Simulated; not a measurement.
H$_{2}$NPSi (SMILES N1[Si]#[PH]1)

```yaml
atoms:
  - { symbol: N, position_ang: [0.1052, -0.0247, 0.6436] }
  - { symbol: P, position_ang: [-0.4974, -0.5942, -0.9543] }
  - { symbol: Si, position_ang: [0.8656, -1.5311, 0.7049] }
  - { symbol: H, position_ang: [-0.0746, 0.8527, 1.1223] }
  - { symbol: H, position_ang: [0.5642, -0.0796, -1.7909] }
```

Geometry: B3LYP-D3(BJ)/def2-SVP.

The calculation used isolated molecule in a Gaussian basis; Kohn-Sham density functional theory, functional PBE0.

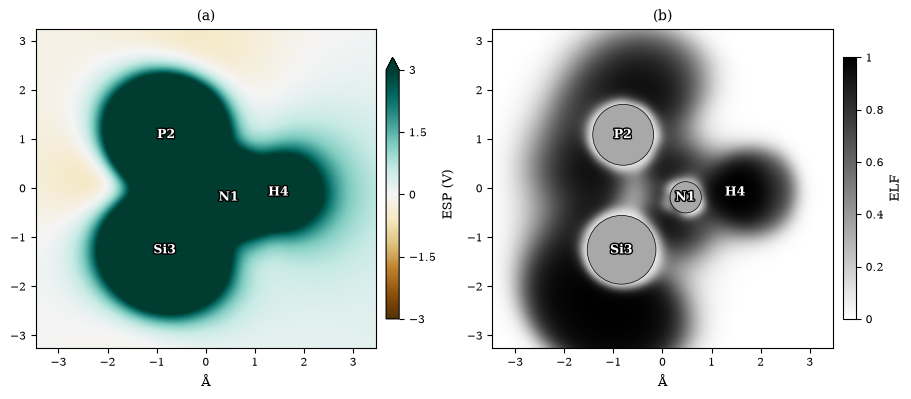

Figure 1. (a) electrostatic potential; (b) ELF on the plane of atoms P2, N1 and Si3. Grey discs cover the atomic cores in the ELF map.

### Describe what can be read from this map.

- The plane passes through N, P, Si and H nuclei.
- Si–N (1.69 Å): the ELF peaks at about 0.85 between the atoms (a polar covalent bond).
- P–N (1.80 Å): the ELF peaks at about 0.85 between the atoms; a shared but strongly polarised pair.
- Si–P (2.34 Å): the ELF peaks at about 0.65 between the atoms.
- N–H (1.02 Å): the ELF climbs to about 1 towards the hydrogen, as it does in any bond to H (an ordinary covalent bond to hydrogen).
- The ELF also peaks beside Si3 and P2, away from the bonds: lone-pair regions.
- In this plane, outside the dense part of the molecule, the potential is most negative (−0.5 V) near P2.

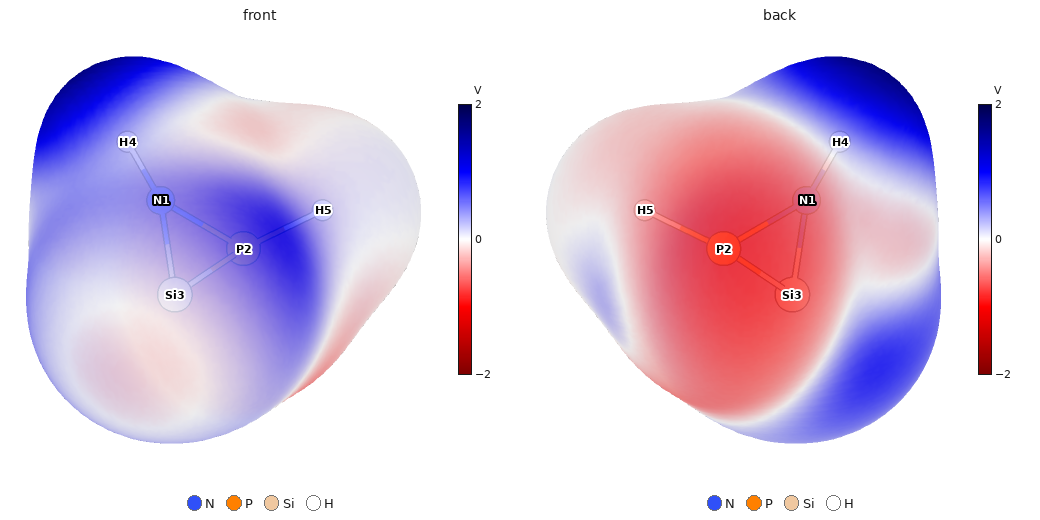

Figure 2. The molecular electrostatic potential painted on the density surface at 0.001 e/bohr³, seen from the front and from behind; the colour scale runs from red (negative) to blue (positive).

### Which sites attract a positive test charge, and which a negative one?

A positive charge is drawn to the negative regions and a negative charge to the positive ones. The most negative region (about −0.8 V) lies over P2, the most positive (about +1.6 V) over H4.

### How polar is the molecule by this calculation?

Its dipole moment is 1.59 D.

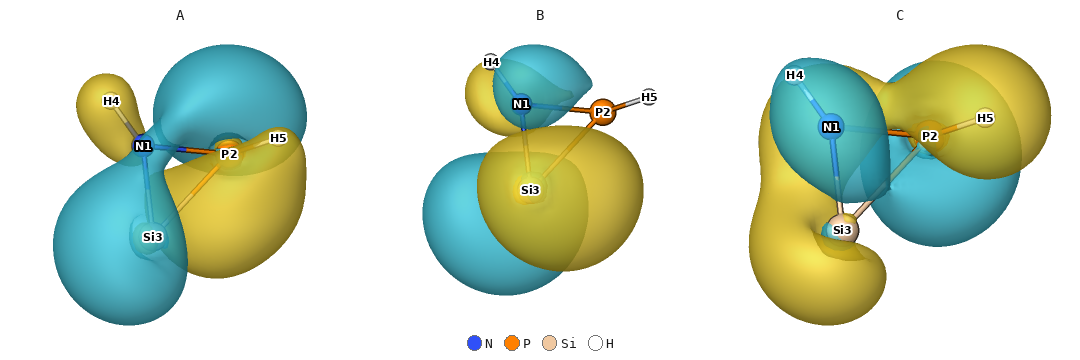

Figure 3. Three frontier orbitals at ±0.08 Å⁻³ᐟ² (yellow and cyan are the two phases), in no order.

### Order the three orbitals by energy and name them.

C is the HOMO−1 (−7.13 eV). Its weight (Hirshfeld) is mainly on P2 (about 45 %), N1 (about 25 %), Si3 (about 15 %) and H5 (about 15 %). A is the HOMO (−6.50 eV). It lies mainly on P2 (about 55 %), Si3 (about 35 %) and N1 (about 5 %). B is the LUMO (−2.02 eV). It lies mainly on Si3 (about 80 %) and N1 (about 10 %).

### What is the HOMO–LUMO gap?

4.48 eV between the orbital energies.

Timing: the run behind this (5 atoms in its input) took 9 s of wall time on one thread of Intel Xeon at 2.5 GHz (Skylake/Cascade Lake). Launch command: `dft run input.yaml --threads 1 --pin off --max-ram 2610MiB --events-out events.jsonl --progress --plain --runs-dir runs`. The host was shared, and the program was a development build.
